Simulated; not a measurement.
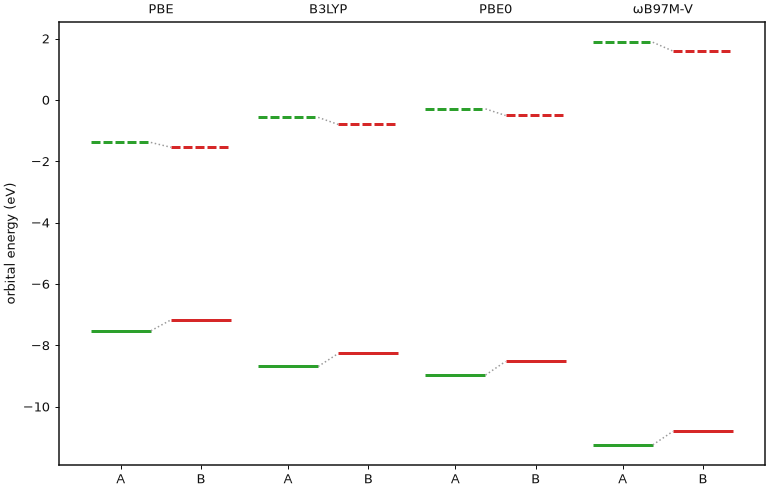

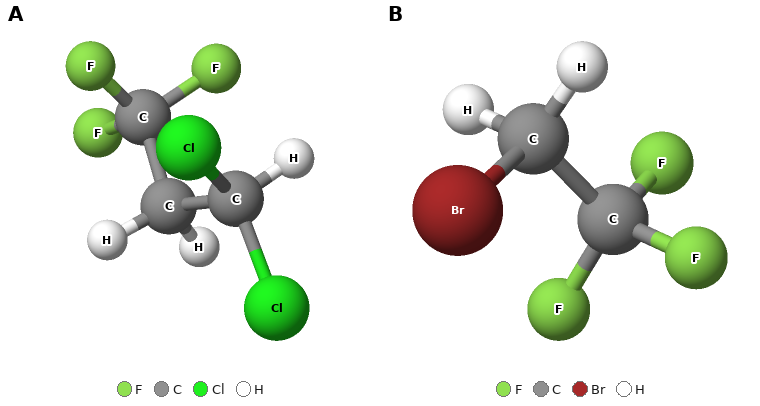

One change: A, C₃H₃Cl₂F₃ (SMILES FC(F)(F)CC(Cl)Cl), becomes B, C₂H₂BrF₃ (SMILES FC(F)(F)CBr). CHCl₂ (bound through C) on C is replaced by Br. HOMO (solid) and LUMO (dashed) computed in def2-TZVPP at PBE0-D4/def2-TZVP geometries, both minima by their frequencies, gas phase. Empty levels above zero depend strongly on the basis.

**What does the change do to HOMO and LUMO?**

PBE: the HOMO rises by 0.36 eV, the LUMO falls by 0.16 eV, and the separation goes from 6.14 to 5.63 eV. B3LYP: the HOMO rises by 0.42 eV, the LUMO falls by 0.23 eV, and the separation goes from 8.12 to 7.46 eV. PBE0: the HOMO rises by 0.44 eV, the LUMO falls by 0.22 eV, and the separation goes from 8.68 to 8.02 eV. ωB97M-V: the HOMO rises by 0.44 eV, the LUMO falls by 0.29 eV, and the separation goes from 13.13 to 12.40 eV.

**Do the functionals agree on the effect?**

They agree on the direction for both levels; the HOMO shift lies between 0.36 and 0.44 eV and the LUMO shift between −0.29 and −0.16 eV, while the separations themselves differ by up to 7.0 eV between functionals.

Caveats: one conformer of each flexible molecule.
